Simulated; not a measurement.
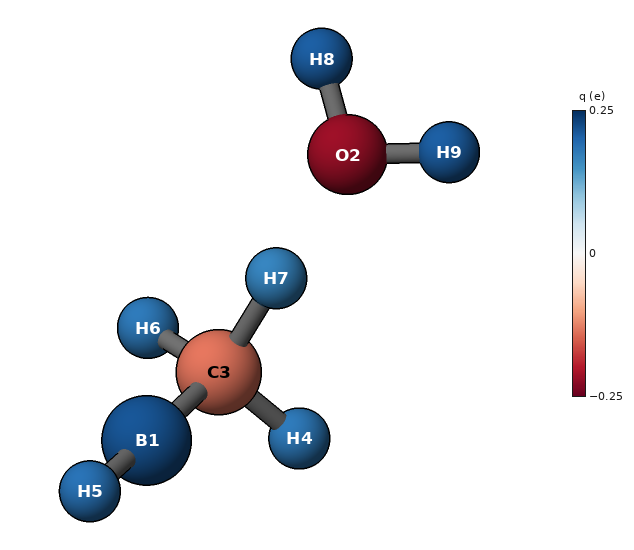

Atoms are coloured by their Mulliken charges. State: charge +1, singlet. The geometry was computed by an optimisation with PBE-D4/def2-SVP. No frequency run is at hand to confirm it as a minimum. Method: RKS PBE-D4/def2-SVP.

List the Mulliken charges.

```tsv
atom	value (e)
B1	0.22
O2	−0.22
C3	−0.14
H4	0.18
H5	0.19
H6	0.18
H7	0.17
H8	0.21
H9	0.21
```

Mulliken values depend strongly on the basis set and can even reverse the polarity of a bond.

Run time: the run behind this (9 atoms in its input) needed 26 s (wall time) on 2 threads of Arm Neoverse V2. The host was shared with other jobs. The program was a development build.
